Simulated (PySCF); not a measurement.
C4GaN4 (SMILES N#[C][Ga-]([C]#N)([C]#N)[C]#N) (charge −1)

Input

```
{"job": {"kind": "uv", "xc": "CAM-B3LYP", "basis": "def2-SVPD", "ip": false, "nstates": 15}, "charge": -1, "multiplicity": 1}
Ga     0.009501    -0.008148     0.001167
C     -0.000056    -0.008388     1.975003
N     -0.000056    -0.008637     3.136447
C      1.874414    -0.012618    -0.643209
N      2.972219    -0.012841    -1.021544
C     -0.906382     1.606536    -0.669754
N     -1.441333     2.556808    -1.069429
C     -0.916992    -1.617473    -0.668171
N     -1.458576    -2.564670    -1.066171
```

Command:

```sh
OMP_NUM_THREADS=1 python probes_run.py task.json out
```

Geometry: PBE0-D3(BJ)/def2-SVP.

These are results of PySCF 2.14.0, CAM-B3LYP/def2-SVPD, SCF density, gas phase, not measurements.

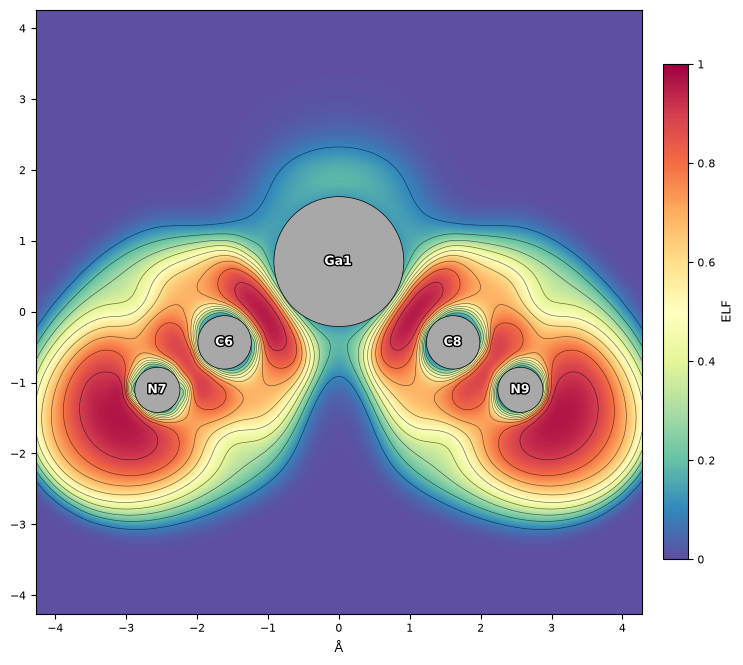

Figure 1. Electron localisation function on the plane of atoms C6, Ga1 and C8. Grey discs cover the atomic cores.

Read the bonding off the picture.

Answer. The plane passes through Ga, C and N nuclei. C–N (1.16 Å): the ELF peaks at about 0.85 between the atoms (a short, multiple covalent bond). C–Ga (1.97 Å): the ELF peaks at about 0.95 in the valence shell of C, 0.7 Å from its nucleus, and is about 0.50 at the midpoint. The ELF also peaks beside N7 and N9, away from the bonds: lone-pair regions.

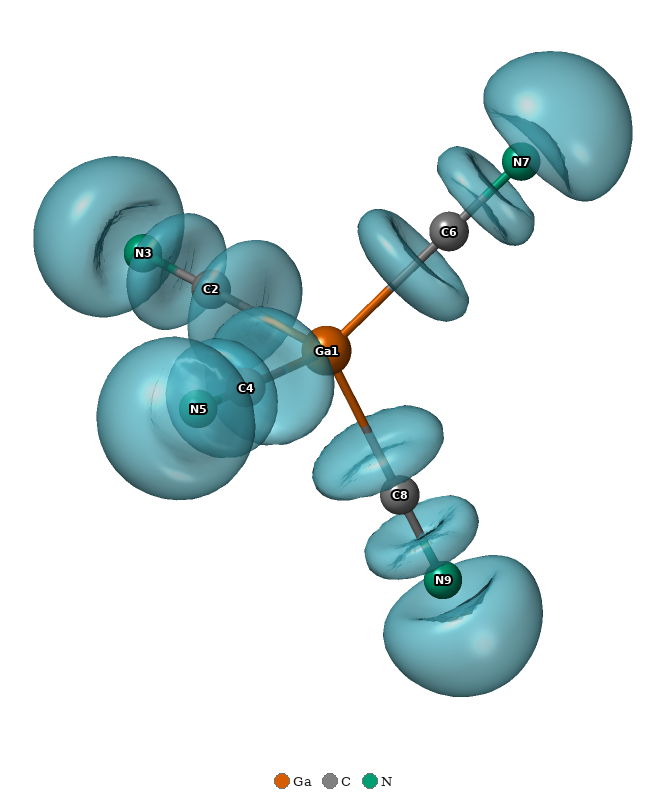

Figure 2. Isosurface of the ELF at 0.8 (cyan), seen at a tilt. Core shells and regions of very low density are left out.

Where are the electrons localised?

Answer. The ELF exceeds this value in four regions between bonded C–N atoms (shared pairs), four lobes of the valence shell of C pointing towards Ga (polar bonds) and four lobes on N, pointing away from the bonds (lone pairs).

Run time: the TDDFT CAM-B3LYP/def2-SVPD run behind this (9 atoms in its input) needed 52 s (wall time) on one thread of Intel Xeon 6975P-C, with a peak memory of 1 GiB. The host was shared, so the time is rough.
